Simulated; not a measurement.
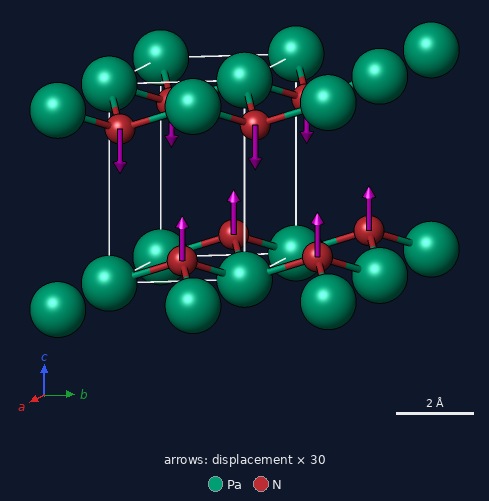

This is a relaxation of solid PaN2 (built on the CdI2 type) (coarse preliminary run). The starting structure is drawn; purple arrows show the displacements (the part carried along by the change of the cell is left out), magnified 30 times.

The picture is a ball-and-stick view of the cell of the calculation, repeated 2 × 2 × 1 with one cell outlined, seen slightly off an axis.

Case: volume 19.338 Å^3/atom.

Computed with DFT LDA, scalar-relativistic, plane waves, PAW.

Input
```yaml
crystal:
  lattice:
    - [3.5543898826, 0.0, 0.0]
    - [-1.7771949413, 3.0781919333, 0.0]
    - [0.0, 0.0, 5.302327569]
  atoms:
    - { symbol: Pa, position: [0.0, 0.0, 0.0], spin: 0.05 }
    - { symbol: "N", position: [0.3333333333, 0.6666666667, 0.1439781561] }
    - { symbol: "N", position: [0.6666666667, 0.3333333333, 0.8560218439] }
basis:
  ecutwfc: 420
  ecutrho_ratio: 4
kpoints:
  mp_grid: { grid: [6, 6, 4] }
hamiltonian:
  xc: lda
scf:
  occupations: { method: gaussian, width: 0.05 }
output:
  forces: true
  stress: true
  eigenvalues: true
  populations: true
magnetization:
  spin_polarized: true
relax:
  f_tol: 0.04
  max_steps: 40
  cell: { stress_tol: 0.4, fix: [volume] }
```

Question: Which element moves most?

Answer: Nitrogen: up to 0.040 Å, against 0.000 Å for protactinium.

Question: Describe the change and its energy.

Answer: After 3 accepted moves (4 points after the start) the energy has fallen by 24.2 meV per atom. Largest force component: 0.47 eV/Å at the start, 0.013 eV/Å at the end. Pressure: 7.13 GPa at the start and −0.60 GPa at the end. The SCF was repeated once at an unchanged geometry on a basis and grid sized afresh for the cell, which shifted the energy by 0.6 meV per atom at most. The largest moves relative to the cell, 0.040 Å, are those of N2 and N3. N3 goes along −c. Pa stays in place. The drawn cell changes at constant volume: a = b 3.554 → 3.616 Å (+1.7 %), c 5.302 → 5.123 Å (−3.4 %). Some distances before and after: Pa1–Pa1 3.554 → 3.616 Å, Pa1–N2 2.190 → 2.228 Å. The space group stays P-3m1 (No. 164). The program noted that the starting moments weren't kept. The run took of the order of 40 core-seconds on a shared host.
